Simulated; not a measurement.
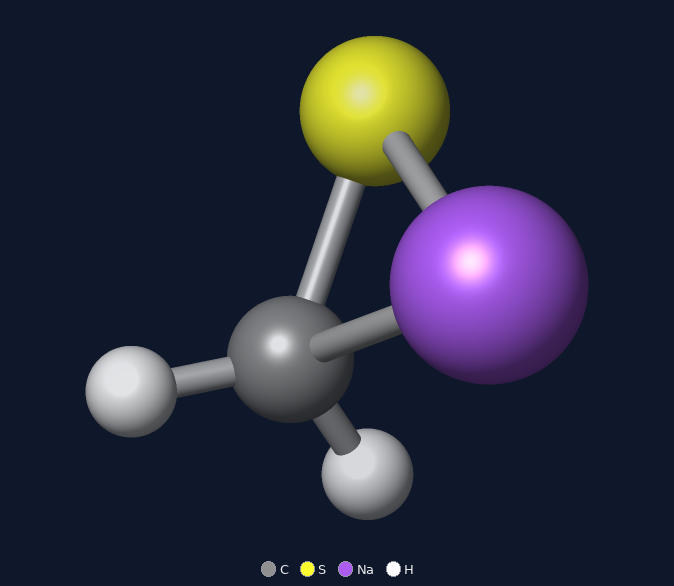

The species is neutral and a spin doublet. The geometry was computed by an optimisation with PBE0-D4/def2-TZVP. No frequency run is at hand to confirm it as a minimum. Properties computed with UKS PBE0-D4/def2-TZVP.

Computed properties:

The species is CH₂NaS.
- dipole moment: 7.72 D
- ⟨S²⟩ of the determinant: 0.757

The PBE0-D4/def2-TZVP relaxation behind this (5 atoms in its input) took 46 s of wall time on 2 threads of Arm Neoverse V2. The host was shared, so the time is rough. The program was a development build.
